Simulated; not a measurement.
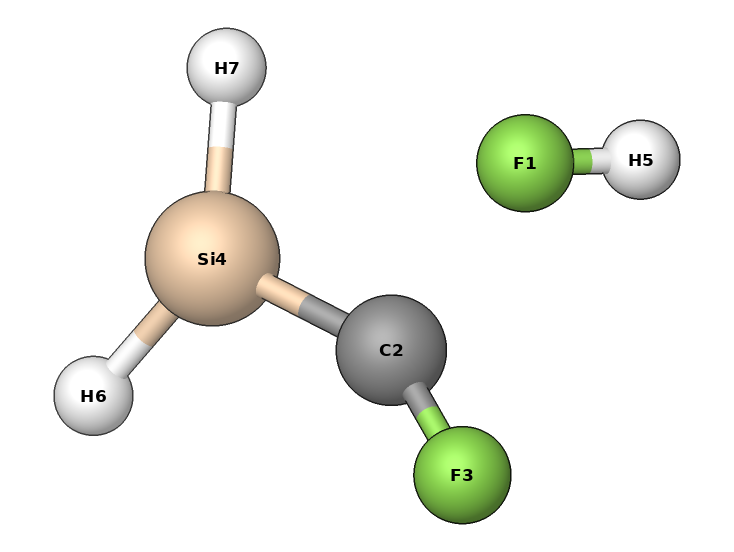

Atoms carry their numbers in the input. The species has charge +1 and is a spin singlet. Computed geometry: PBE0-D4/def2-TZVP optimisation. No frequency run is at hand to confirm it as a minimum.

What are the angles F3–C2–Si4, C2–Si4–H6, C2–Si4–H7, H6–Si4–H7?

```tsv
angle	degrees
F3–C2–Si4	151.3
C2–Si4–H6	112.2
C2–Si4–H7	115.9
H6–Si4–H7	130.0
```

Timing: the PBE0-D4/def2-TZVP run behind this (7 atoms in its input) took 38 s of wall time on 2 threads of Arm Neoverse V2. The host was shared, so the time is rough. The program was a development build.
